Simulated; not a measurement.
# Zr3ZnN: further runs on a relaxed guess, part 2 of 2

This session takes a relaxed cell of Zr3ZnN and sets out to compute bands, density of states and charges, tighten the relaxation, test it by its phonons and repeat the electronic structure at other levels of theory.

DFT PBE, scalar-relativistic, plane waves, PAW. Earlier steps stand in the parts before.

## 5. Force constants and dispersion

Input file input.yaml:

```yaml
crystal:
  lattice:
    - [4.4485436744, 0.0, 0.0]
    - [0.0, 4.4485436744, 0.0]
    - [0.0, 0.0, 4.4485436744]
  atoms:
    - { symbol: Zr, position: [0.0, 0.5, 0.5] }
    - { symbol: Zr, position: [0.5, 0.5, 0.0] }
    - { symbol: Zr, position: [0.5, 0.0, 0.5] }
    - { symbol: Zn, position: [0.0, 0.0, 0.0] }
    - { symbol: "N", position: [0.5, 0.5, 0.5] }
basis:
  ecutwfc: 420
kpoints:
  mp_grid: { grid: [8, 8, 8] }
hamiltonian:
  xc: pbe
scf:
  occupations: { method: fermi_dirac, width: 0.15 }
output:
  eigenvalues: true
phonons:
  method: dfpt
  eigenvectors: true
  qmesh: [2, 2, 2]
  temperatures: { t_max: 1000, t_step: 100 }
  qpath:
    path:
      - [[0.0, 0.0, 0.0], [0.0, 0.5, 0.0], [0.5, 0.5, 0.0], [0.0, 0.0, 0.0], [0.5, 0.5, 0.5], [0.0, 0.5, 0.0]]
      - [[0.5, 0.5, 0.5], [0.5, 0.5, 0.0]]
    npoints: 8
```

Started as:

```console
$ dft run input.yaml --threads 1 --pin off --max-ram 3072MiB --backend cpu --events-out ev --progress --plain --runs-dir out
```

The program printed (excerpt; [...] marks lines left out):

```text
Warning: RAYON_NUM_THREADS=1 ignored (pool sized by the plan → 1); use --threads N
band count auto-derived: 33 (N_el = 53.0; filled up to band 27; 32 by the electrons, moments and atoms)
[...]
Pseudopotentials: kind: paw
Pseudopotential: Zr, paw, valence charge 12, recommended cutoff 420 eV (normal), Zr.paw
Pseudopotential: Zn, paw, valence charge 12, recommended cutoff 420 eV (normal), Zn.paw
Pseudopotential: N, paw, valence charge 5, recommended cutoff 420 eV (normal), N.paw
Functional definition: PBE
[...]
Crystal: 5 atoms, lattice volume = 88.035 Å³
Basis set: ecut = 420 eV, 1743 PW (Γ), exchange–correlation on 60×60×60 points (8 copies of the dense FFT grid, shifted against one another)
Bands: 33, of which v1, the nominal top of the filled ones, is band 27 counted from 1 (26 counted from 0)
Symmetry: 48 space group operations
k-points: 35 of 512
[...]
  q = [-0.5000, -0.5000, -0.5000] (star 1, 4 solved perturbations in 350 linear systems a pass and spin channel, the states on 125 of 512 k-point pairs; hermiticity 2.15e-7, symmetrization 1.86e-11): -9.92 -9.92 -9.92 120.04 120.04 120.04 184.43 184.43 184.43 210.52 210.52 295.99 535.52 [...]
  sum rule: each row above includes the acoustic sum rule's correction from the zone centre's row sums; it moved no ω² by more than (3.50 cm⁻¹)²
  mesh force constants: q→R imaginary residual 2.23e-18; ASR residual 9.106e-4 → 0.000e0 eV/Å²; symmetrization residual 1.776e-14 eV/Å²
  interpolated dispersion: 50 rows × 15 modes
  density of states and harmonic sums: on the 14×14×14 q-mesh, interpolated from the force constants of a 2×2×2 supercell (no non-analytic term)
  largest difference from the sums on the solved wave vectors: F 2.31e-1 eV, S 3.08e-4 and C_V 7.72e-5 eV/K
[...]
```

It took 16 min on 1 thread of Arm Neoverse V2, shared host; peak memory 1.2 GiB.

From phbands.tsv, interpolated from the 2×2×2 mesh, the frequencies at the labelled points (cm⁻¹; i: imaginary):

```
point                                                  frequencies
    X  102 102 107 107 114 128 134 134 134 186 186 236 550 550 553
    M    62i 93 93 122 125 125 138 138 139 184 201 268 529 538 538
    R  10i 10i 10i 120 120 120 184 184 184 210 210 296 536 536 536
```

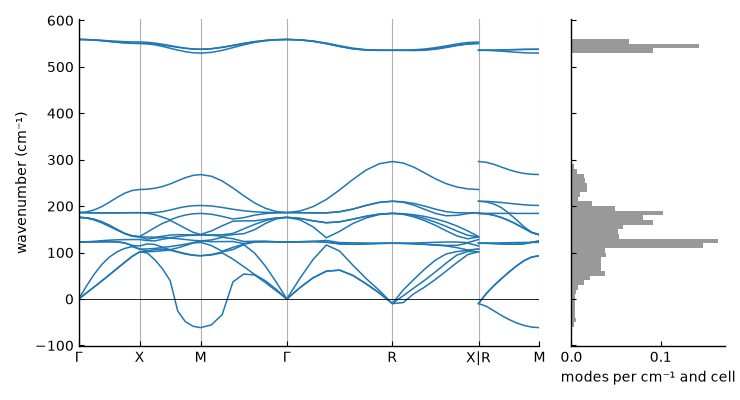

Phonon dispersion and density of states; imaginary frequencies are drawn below zero.

With imaginary modes the harmonic sums leave part of the spectrum out, so they are not quoted.

## 6. The same geometry with r2SCAN

Input file input.yaml:

```yaml
crystal:
  lattice:
    - [4.446403, 0.0, 0.0]
    - [0.0, 4.446403, 0.0]
    - [0.0, 0.0, 4.446403]
  atoms:
    - { symbol: Zr, position: [0.0, 0.5, 0.5] }
    - { symbol: Zr, position: [0.5, 0.5, 0.0] }
    - { symbol: Zr, position: [0.5, 0.0, 0.5] }
    - { symbol: Zn, position: [0.0, 0.0, 0.0] }
    - { symbol: "N", position: [0.5, 0.5, 0.5] }
basis:
  ecutwfc: 500
kpoints:
  mp_grid: { grid: [8, 8, 8] }
  band_path:
    path:
      - [[0.0, 0.0, 0.0], [0.0, 0.5, 0.0], [0.5, 0.5, 0.0], [0.0, 0.0, 0.0], [0.5, 0.5, 0.5], [0.0, 0.5, 0.0]]
      - [[0.5, 0.5, 0.5], [0.5, 0.5, 0.0]]
    npoints: 14
hamiltonian:
  xc: r2scan
scf:
  occupations: { method: gaussian, width: 0.1 }
  n_extra_bands: 12
output:
  forces: true
  stress: true
  eigenvalues: true
  populations: true
  dos: { projected: true, de: 0.02, nscf_kmesh: { grid: [10, 10, 10] } }
  bader: true
  write_density: true
  write_potential: true
  elf: true
  volumetric_format: npy
```

Started as:

```console
$ dft run input.yaml --threads 1 --pin off --max-ram 3072MiB --backend cpu --events-out ev --progress --plain --runs-dir out
```

The program printed:

```text
Warning: RAYON_NUM_THREADS=1 ignored (pool sized by the plan → 1); use --threads N
scf.n_extra_bands = 12 over 27 filled bands (N_el = 53.0): the run solves 39 bands
[... 2 set-up lines as earlier in the session ...]
Pseudopotential: Zr, paw, valence charge 12, recommended cutoff 500 eV (meta_gga), Zr.paw
Pseudopotential: Zn, paw, valence charge 12, recommended cutoff 500 eV (meta_gga), Zn.paw
Pseudopotential: N, paw, valence charge 5, recommended cutoff 500 eV (meta_gga), N.paw
Functional definition: r2SCAN
  parameter k0 = 0.174
  parameter k1 = 0.065
  parameter a1 = 4.9479
  exchange = r2scan_x(k0 = k0, k1 = k1, a1 = a1)
  correlation = r2scan_c
Crystal: 5 atoms, lattice volume = 87.908 Å³
Basis set: ecut = 500 eV, 2205 PW (Γ), exchange–correlation on 144×144×144 points (64 copies of the dense FFT grid, shifted against one another)
Bands: 39, of which v1, the nominal top of the filled ones, is band 27 counted from 1 (26 counted from 0)
[... 2 set-up lines as earlier in the session ...]
k-points: 35 of 512
[... 4 set-up lines as earlier in the session ...]
PAW frozen core: Zr, regenerated for the run's functional (the file was generated under x = pbe(κ = 0.804, μ = 0.2195149727645171), c = pbe(β = 0.06672455060314922))
PAW frozen core: Zn, regenerated for the run's functional (the file was generated under x = pbe(κ = 0.804, μ = 0.2195149727645171), c = pbe(β = 0.06672455060314922))
PAW frozen core: N, regenerated for the run's functional (the file was generated under x = pbe(κ = 0.804, μ = 0.2195149727645171), c = pbe(β = 0.06672455060314922))
PAW one-centre angular grid: Zr, 590 points (default); XC on 160 Gauss nodes
PAW one-centre angular grid: Zn, 590 points (default); XC on 261 of its mesh's 2673 points in the sphere
PAW one-centre angular grid: N, 302 points (default); XC on 160 Gauss nodes
[... 2 set-up lines as earlier in the session ...]
Functional: x = r2scan, c = r2scan; τ floored in thin density (d = 2e-4 eV/Å³)
SCF iter   1: F=—  HF=-16300.006255 eV  |F-HF|=—  |Δ(HF+E_count)|=         —  Δρ=1.40e-2  dr2=1.83e-1  dr2_τ=1.49e-1  ethr=1.77e-3  ⟨swp⟩=5.7  Hψ=5747  notcnv=0  defer=13
preconditioner: auto → Kerker (q_TF=auto, 2.508 Å⁻¹)  [metal: Δε(μ)=0.025 eV  Ē_g=9.154 eV  σ=0.100 eV  W_gap=0.14  n_scr=26 (ndim 8)  ℏωp=21.3 eV  f_vac=0.000  D(μ)=2.72/eV (n_scr^D=18)]
SCF iter   2: F=—  HF=-16300.119798 eV  |F-HF|=—  |Δ(HF+E_count)|=   1.14e-1  Δρ=5.64e-3  dr2=3.65e-2  dr2_τ=1.62e-3  ethr=3.46e-4  ⟨swp⟩=2.0  Hψ=2406  notcnv=0  defer=184
SCF iter   3: F=—  HF=-16300.113515 eV  |F-HF|=—  |Δ(HF+E_count)|=   6.28e-3  Δρ=4.03e-3  dr2=2.00e-2  dr2_τ=6.68e-4  ethr=6.88e-5  ⟨swp⟩=2.0  Hψ=1778  notcnv=0  defer=184
SCF iter   4: F=—  HF=-16300.110999 eV  |F-HF|=—  |Δ(HF+E_count)|=   2.52e-3  Δρ=1.16e-3  dr2=2.25e-3  dr2_τ=1.06e-4  ethr=3.76e-5  ⟨swp⟩=2.0  Hψ=1620  notcnv=0  defer=184
SCF iter   5: F=—  HF=-16300.110996 eV  |F-HF|=—  |Δ(HF+E_count)|=   2.84e-6  Δρ=4.71e-4  dr2=2.46e-4  dr2_τ=2.49e-6  ethr=4.24e-6  ⟨swp⟩=2.0  Hψ=1908  notcnv=0  defer=184
SCF iter   6: F=—  HF=-16300.110998 eV  |F-HF|=—  |Δ(HF+E_count)|=   1.73e-6  Δρ=2.25e-4  dr2=6.00e-5  dr2_τ=5.60e-6  ethr=4.65e-7  ⟨swp⟩=2.0  Hψ=1770  notcnv=0  defer=184
SCF iter   7: F=—  HF=-16300.110990 eV  |F-HF|=—  |Δ(HF+E_count)|=   7.44e-6  Δρ=5.51e-5  dr2=2.13e-6  dr2_τ=2.24e-7  ethr=1.13e-7  ⟨swp⟩=2.0  Hψ=1663  notcnv=0  defer=184
SCF iter   8: F=—  HF=-16300.110991 eV  |F-HF|=—  |Δ(HF+E_count)|=   8.84e-7  Δρ=2.49e-5  dr2=6.51e-7  dr2_τ=3.37e-8  ethr=4.01e-9  ⟨swp⟩=2.0  Hψ=1864  notcnv=0  defer=184
SCF iter   9: F=-16300.110991 eV  HF=-16300.110991 eV  |F-HF|=1.57e-8  |Δ(HF+E_count)|=   6.28e-8  Δρ=5.81e-6  dr2=3.76e-8  dr2_τ=7.83e-10  ethr=1.89e-10  ⟨swp⟩=11.9  Hψ=9124  notcnv=0
SCF 1 converged in 9 iterations: F = -16300.110991 eV  dr2 = 3.76e-8
NSCF: frozen V_eff on 86 k-points
NSCF: frozen V_eff on 56 k-points
SCF converged after 9 iterations
Free energy (F): -16300.110991 eV
Harris-Foulkes:  -16300.110991 eV  (|F-HF|=1.57e-8)
Internal energy: -16300.097296 eV  (E = F + TS)
E sigma→0 (E₀):  -16300.104143 eV
Entropy (-TS):   -0.013695 eV (-2.739 meV/atom)
Fermi energy:    14.005726 eV
--- Per-component energies (eV) ---
  E_band       = -229.360067
  E_kinetic    = 1262.746059
  E_local      = -3634.933401  (includes V_loc(G=0)·N_el)
  E_nonlocal   = 893.965465
  E_hartree    = 1320.518278
  E_xc         = -652.904510
  E_vxc        = -774.756021  (∫ρ·V_xc dr)
  E_paw        = -10885.943368  (= ΣΔE_a)
  E_vpaw       = -662.855682  (= ΣTr[D̂ρ^β])
  E_aug_tail   = -0.000020  (compensation charges beyond the density's cutoff)
  E_vtau       = 45.432635  (kinetic-family band-sum trace: ∫τ·v_τ [+ j·A + Jᵃ·Aᵃ] dr)
  E_ewald      = -4602.839391
  E_core_change = -0.706408  (= ΣΔE_core)
  E_smearing   = -0.013695  (= −TS)
  E_closure    = -0.000000  (closes the sum)
  Σ components = -16300.110991   (vs F -16300.110991, Δ=0.00e0)
--- Forces (eV/Å), atoms counted from 1 ---
  atom   1  Zr     0.00000000    -0.00000000    -0.00000000
  atom   2  Zr     0.00000000    -0.00000000     0.00000000
  atom   3  Zr    -0.00000000    -0.00000000    -0.00000000
  atom   4  Zn     0.00000000     0.00000000     0.00000000
  atom   5  N      0.00000000     0.00000000     0.00000000
  max |Σ_I F_I| component: 5.52e-29 eV/Å
--- Stress (GPa, compression-positive) ---
       -1.217059      -0.000000       0.000000
       -0.000000      -1.217059       0.000000
        0.000000      -0.000000      -1.217059
  P = ⅓ Tr σ = -1.2171 GPa (-12.171 kbar)
--- Band table (eV; the first three rows and the last of 35) ---
  k-point 0: bands = ["-36.8640", "-36.6638", "-36.6638", "-14.6289", "-14.6289", "-14.6289", "-14.0193", "-14.0193", "-14.0193", "-13.7959", "-13.7959", "-13.7959", "-3.1804", "6.8422", "6.8422", "6.8921", "6.8921", "6.8921", "7.0617", "10.4606", "10.4606", "10.4606", "12.0409", "12.0409", "12.0409", "12.2398", "12.2398", "16.0922", "16.0922", "16.0922", "16.4148", "16.4148", "16.4148", "17.5827", "17.5827", "19.2862", "19.7514", "19.7514", "19.7514"]
  k-point 1: bands = ["-36.8572", "-36.6705", "-36.6637", "-14.6120", "-14.6120", "-14.6090", "-14.0256", "-14.0256", "-14.0222", "-13.8391", "-13.8084", "-13.8084", "-3.0690", "6.8522", "6.8567", "6.8952", "6.9003", "6.9003", "7.2006", "10.0242", "10.3362", "10.3362", "12.0836", "12.1010", "12.1879", "12.1879", "12.3953", "15.5844", "15.5890", "15.5890", "16.2667", "17.1326", "17.1326", "17.5875", "18.0735", "18.9927", "19.5451", "19.5451", "19.7524"]
  k-point 2: bands = ["-36.8385", "-36.6892", "-36.6635", "-14.5667", "-14.5667", "-14.5496", "-14.0464", "-14.0464", "-14.0292", "-13.9539", "-13.8372", "-13.8372", "-2.7882", "6.8758", "6.8890", "6.9027", "6.9203", "6.9203", "7.5803", "9.1328", "10.1073", "10.1073", "11.5681", "12.1962", "12.4126", "12.4126", "12.8371", "15.0712", "15.3906", "15.3906", "15.9169", "17.5616", "17.6851", "17.6851", "18.2465", "18.5577", "19.4480", "19.4480", "19.7547"]
  k-point 34: bands = ["-36.7286", "-36.7286", "-36.7286", "-15.3375", "-14.4514", "-14.4514", "-14.4514", "-13.8200", "-13.8200", "-13.7613", "-13.7613", "-13.7613", "-0.8001", "6.6809", "6.6809", "6.6809", "6.9952", "6.9952", "7.2215", "7.2215", "7.2215", "8.6292", "13.4893", "13.4893", "13.4893", "14.0812", "14.0812", "14.0812", "14.5741", "14.5741", "14.5741", "17.2310", "17.2310", "19.0691", "19.2141", "19.2141", "19.2141", "20.4773", "20.4773"]
--- Löwdin populations: 5 sites ---
  site symbol       q [e]
     0     Zr     11.8848
     1     Zr     11.8848
     2     Zr     11.8848
     3     Zn     10.9426
     4      N      5.6928
  spilling = 0.013403 (of n_electrons = 53.000000)
--- Bader charges: 5 sites ---
  site symbol  charge [e]  shift [e]
     0     Zr      1.1785     0.0002
     1     Zr      1.1785     0.0002
     2     Zr      1.1785     0.0002
     3     Zn     -1.4035     0.0000
     4      N     -2.1321     0.0005
  estimated error of the sums over rays = 5.3e-4 e
```

It took 78 s on 1 thread of Arm Neoverse V2, shared host; peak memory 0.62 GiB.

Per atom:

```tsv
atom	Löwdin electrons	Bader charge (e)	Bader volume (Å³)
Zr1	11.88	+1.18	17.0
Zr2	11.88	+1.18	17.0
Zr3	11.88	+1.18	17.0
Zn4	10.94	-1.40	24.5
N5	5.69	-2.13	12.3
```

The Löwdin counts miss 0.71 of the 53 electrons, which the atomic orbitals do not span, so they are no charges.

bands.tsv at the labelled points (eV, zero at the Fermi level; the bands nearest the Fermi level):

```
point  band 24  band 25  band 26  band 27  band 28  band 29  band 30  band 31
    Γ    -1.97    -1.97    -1.77    -1.77     2.09     2.09     2.09     2.41
    X    -1.62    -1.52    -1.52    -0.20     0.96     1.42     2.17     2.17
    M    -2.42    -1.74     0.38     0.38     0.41     0.41     1.81     1.97
    Γ    -1.97    -1.97    -1.77    -1.77     2.09     2.09     2.09     2.41
    R    -0.52    -0.52     0.07     0.07     0.07     0.57     0.57     0.57
    X    -1.62    -1.52    -1.52    -0.20     0.96     1.42     2.17     2.17
    R    -0.52    -0.52     0.07     0.07     0.07     0.57     0.57     0.57
    M    -2.42    -1.74     0.38     0.38     0.41     0.41     1.81     1.97
```

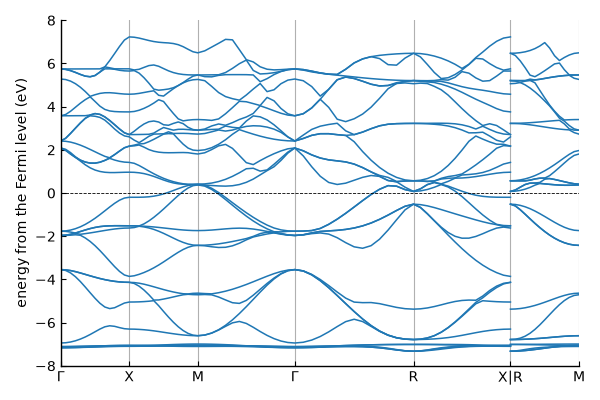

Bands along the path. Deeper bands lie below the window drawn.

Counts of states by energy window (eV from the Fermi level), total and by projection:

| from | to | total | Zr 5s | Zr 4d | Zn 3d | N 2p |
| --- | --- | --- | --- | --- | --- | --- |
| -7 | -6 | 3.37 | 0.43 | 0.61 | 0.80 | 1.21 |
| -6 | -5 | 2.35 | 0.20 | 0.72 | 0.02 | 0.97 |
| -5 | -4 | 2.76 | 0.09 | 0.73 | 0.01 | 1.46 |
| -4 | -3 | 0.50 | 0.13 | 0.17 | 0.00 | 0.16 |
| -3 | -2 | 2.14 | 0.60 | 1.29 | 0.01 | 0.05 |
| -2 | -1 | 4.38 | 0.29 | 3.52 | 0.03 | 0.06 |
| -1 | 0 | 2.22 | 0.03 | 1.99 | 0.02 | 0.04 |
| 0 | 1 | 4.51 | 0.15 | 3.88 | 0.02 | 0.18 |
| 1 | 2 | 2.91 | 0.25 | 2.28 | 0.01 | 0.09 |
| 2 | 3 | 3.57 | 0.12 | 3.13 | 0.01 | 0.09 |
| 3 | 4 | 4.00 | 0.21 | 3.15 | 0.01 | 0.13 |
| 4 | 5 | 3.31 | 0.24 | 2.34 | 0.00 | 0.15 |

The solved bands begin to run out at 5.5 eV, so nothing above is shown.

A further 35 or so states lie below the table's range.

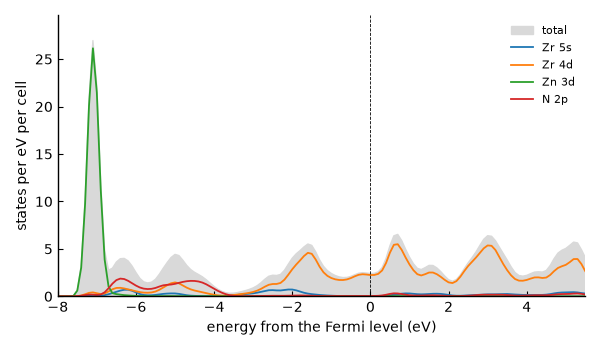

Total and projected density of states, smoothed over about 0.40 eV.

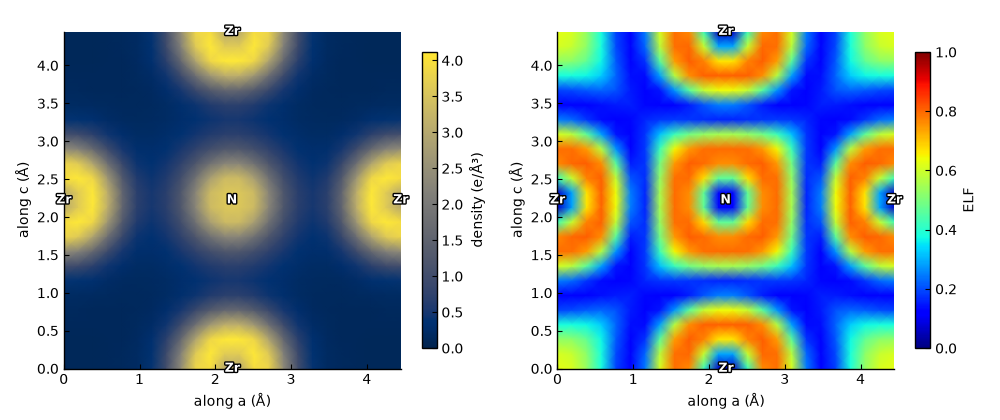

Density (left) and ELF (right) in a lattice plane of the grid's cell (edges 4.45 and 4.45 Å, at 0.500 of the third edge), which holds Zr and N. Only atoms in the plane are labelled. Both are smooth fields of the valence electrons: close to the nuclei they are not physical.

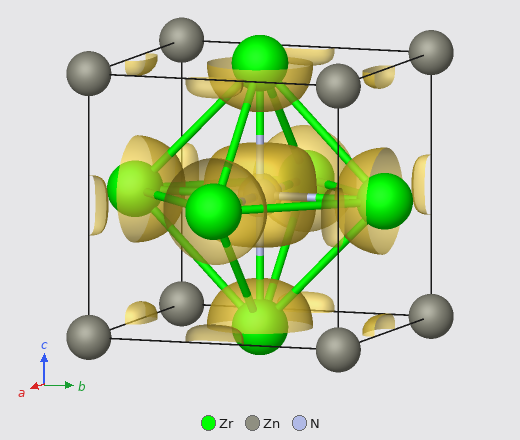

Surface of ELF = 0.57, drawn in one cell.

Maxima of ELF outside the ion cores: 0.81 in the shell around N, 0.6 Å from N; 0.63 between the atoms, 2.1 Å from Zn; 0.51 beside Zn, off the lines to its neighbours, 1.7 Å from Zn.

## 7. Variant: occupations.method cold, occupations.width 0.005

Input file input.yaml:

```yaml
crystal:
  lattice:
    - [4.446403, 0.0, 0.0]
    - [0.0, 4.446403, 0.0]
    - [0.0, 0.0, 4.446403]
  atoms:
    - { symbol: Zr, position: [0.0, 0.5, 0.5] }
    - { symbol: Zr, position: [0.5, 0.5, 0.0] }
    - { symbol: Zr, position: [0.5, 0.0, 0.5] }
    - { symbol: Zn, position: [0.0, 0.0, 0.0] }
    - { symbol: "N", position: [0.5, 0.5, 0.5] }
basis:
  ecutwfc: 500
kpoints:
  mp_grid: { grid: [8, 8, 8] }
hamiltonian:
  xc: r2scan
scf:
  occupations: { method: cold, width: 0.005 }
output:
  forces: true
  eigenvalues: true
  stress: true
```

Started as:

```console
$ dft run input.yaml --threads 1 --pin off --max-ram 3072MiB --backend cpu --events-out ev --progress --plain --runs-dir out
```

The program printed (excerpt; [...] marks lines left out):

```text
Warning: RAYON_NUM_THREADS=1 ignored (pool sized by the plan → 1); use --threads N
[...]
[... 5 set-up lines as earlier in the session ...]
[...]
Crystal: 5 atoms, lattice volume = 87.908 Å³
Basis set: ecut = 500 eV, 2205 PW (Γ), exchange–correlation on 144×144×144 points (64 copies of the dense FFT grid, shifted against one another)
Bands: 32, of which v1, the nominal top of the filled ones, is band 27 counted from 1 (26 counted from 0)
[... 2 set-up lines as earlier in the session ...]
k-points: 35 of 512
[...]
SCF converged after 9 iterations
Stability not checked: this state was not tested for a lower state beside it, because cold or Methfessel-Paxton smearing, or corrected tetrahedra, fill the levels in a way that the test cannot read (fill_not_monotonic; see scf.lower_state_search)
Free energy (F): -16300.103739 eV
[...]
E sigma→0 (E₀):  -16300.103729 eV
Entropy (-TS):   -0.000029 eV (-0.006 meV/atom)
Fermi energy:    13.990418 eV
[...]
--- Forces (eV/Å), atoms counted from 1 ---
  atom   1  Zr     0.00000000    -0.00000000    -0.00000000
  atom   2  Zr     0.00000000     0.00000000    -0.00000000
  atom   3  Zr     0.00000000    -0.00000000     0.00000000
  atom   4  Zn    -0.00000000    -0.00000000     0.00000000
  atom   5  N      0.00000000     0.00000000     0.00000000
[...]
--- Stress (GPa, compression-positive) ---
       -1.229937      -0.000000       0.000000
        0.000000      -1.229937       0.000000
       -0.000000       0.000000      -1.229937
  P = ⅓ Tr σ = -1.2299 GPa (-12.299 kbar)
--- Band table (eV; the first three rows and the last of 35) ---
[...]
```

It took 17 s on 1 thread of Arm Neoverse V2, shared host; peak memory 0.62 GiB.

```tsv
run	ending	energy change	pressure (GPa)	gap (eV)	force (eV/Å)	cycles	time
step 6	converged	0	-1.2	0.00	0.00	9	78 s
variant	converged	+0.1 meV/atom (σ→0)	-1.2	0.00	0.00	9	17 s
```

Changing the smearing leaves the energy as it was (+0.1 meV/atom).

## 8. The levels side by side

```tsv
level	gap (eV)	pressure (GPa)	CPU time	against the first
PBE	0.00	0.0	48 s	× 1
r2SCAN	0.00	-1.2	78 s	× 1.6
```

All at the geometry relaxed with the first.

## 9. Outcome

This closing draws on all 2 parts.

| quantity | value |
| --- | --- |
| gap | none (metal) |
| states at the Fermi level | 2.47 per eV per cell |
| Bader charges | Zr +1.07, Zn -1.18, N -2.04 e |
| highest frequency on the q mesh | 559 cm⁻¹ |
| lowest mode on the q mesh | 62i cm⁻¹ at q = (0.000, -0.500, -0.500) |
| gap (r2SCAN) | none (metal) |
| states at the Fermi level (r2SCAN) | 2.23 per eV per cell |
| Bader charges (r2SCAN) | Zr +1.18, Zn -1.40, N -2.13 e |

In words: Bands cross the Fermi level: a metal at this level of theory. Of the projected weight within 0.25 eV of the Fermi level, the largest part is Zr 4d (96 %). Bader charges reach 2.0 e, so charge transfer in this metal is strong. The structure is dynamically unstable: at q = (0.00, -0.50, -0.50) a mode is imaginary, 62i cm⁻¹, so a larger cell with that distortion lies lower. The q mesh is coarse, so values between its points are rough. All levels find a metal. At this fixed cell r2SCAN gives -1.2 GPa, so it would relax to a smaller volume. Spin polarisation is off in the runs that give these values; a magnetic solution could lie lower. For a metal these values are sensitive to the k mesh.
